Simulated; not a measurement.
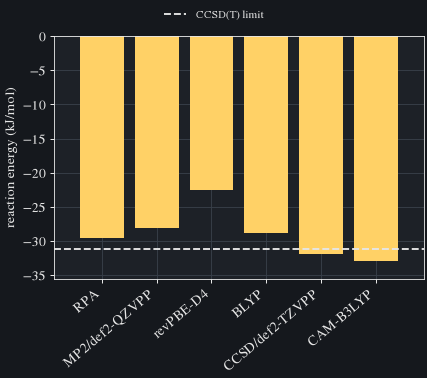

Electronic reaction energy of Si₂PNH₆ ([SiH3]N1[SiH2]P1) + SnSiH₄O₂ ([OH][Sn][O][SiH3]) [singlet] → SnSi₂H₆O₂ ([SiH3][O][Sn][O][SiH3]) [singlet] + SiPNH₄ (N1[SiH2]P1) (SMILES in brackets) at several levels (functionals in def2-TZVPP unless a basis is named), isolated molecules at PBE0-D4 triple-zeta geometries, minima by their frequencies, no zero-point or thermal terms. The line is frozen-core CCSD(T) at the basis limit (MP2 extrapolated from triple and quadruple zeta, plus CCSD(T) less MP2 in a smaller set). RPA holds a correlation term that converges slowly with the basis, so part of the distance to the limit is basis error. No dispersion term is added to BLYP and CAM-B3LYP. The distance of MP2/def2-QZVPP and CCSD/def2-TZVPP to the limit includes basis error. Core potentials past Kr.

### Which level comes closest to the line (CCSD(T) limit), and which misses most?

Closest CCSD/def2-TZVPP (−31.9 kJ/mol), against −31.1 kJ/mol; farthest revPBE-D4 (−22.6 kJ/mol).

### Give the values.

```
          level  kJ/mol  less CCSD(T) limit
            RPA   −29.6                 1.6
 MP2/def2-QZVPP   −28.1                 3.0
      revPBE-D4   −22.6                 8.6
           BLYP   −28.8                 2.3
CCSD/def2-TZVPP   −31.9                −0.8
      CAM-B3LYP   −32.9                −1.7
  CCSD(T) limit   −31.1                 0.0
```

Note: outer-core shells are correlated without core-valence functions, which makes the correlated values less sure; spin-orbit coupling is left out, and with Sn it can shift these values; one conformer of each flexible molecule.
